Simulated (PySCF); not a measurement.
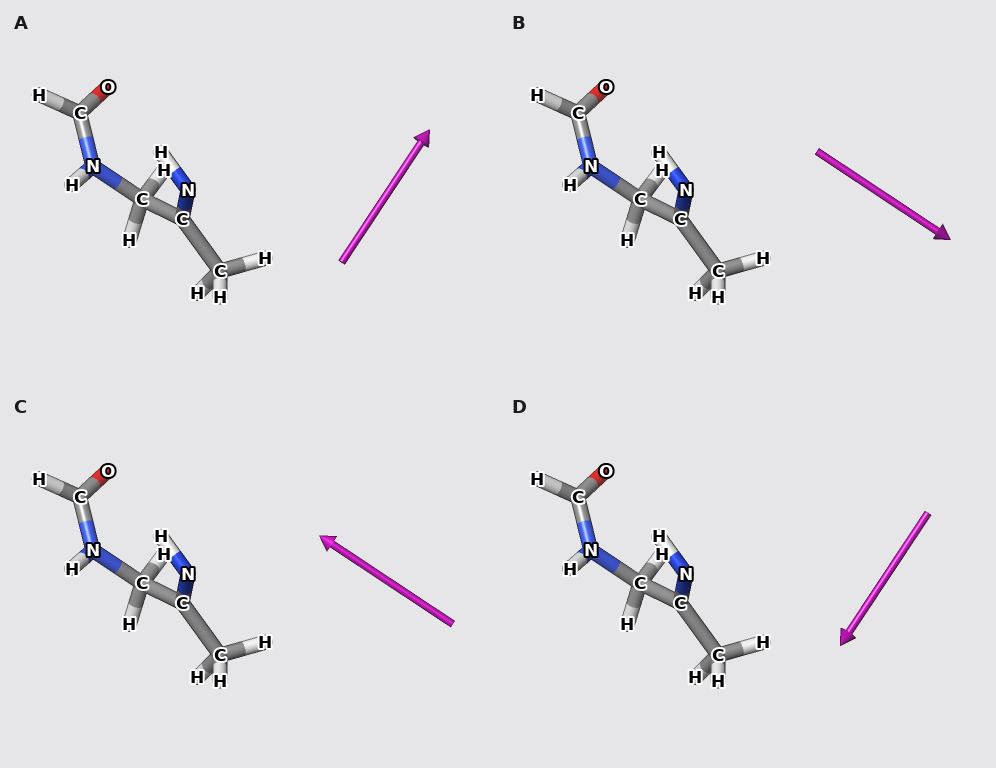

The same molecule four times, each with an arrow. Geometry: a frame of a GFN2-xTB molecular-dynamics simulation, not a minimum. Method: PBE0/pcSseg-1, gas phase (PySCF 2.14.0).

Question: Which arrow points along the dipole moment, from the negative to the positive end?

Answer: D. The dipole moment is 3.25 D.

Time and hardware: the PBE0/pcSseg-1 NMR shielding run behind this (15 atoms in its input) took 16 s of wall time on one thread of Arm Neoverse V1, with a peak memory of 0.79 GiB. The host was shared with other jobs, which can slow a run.
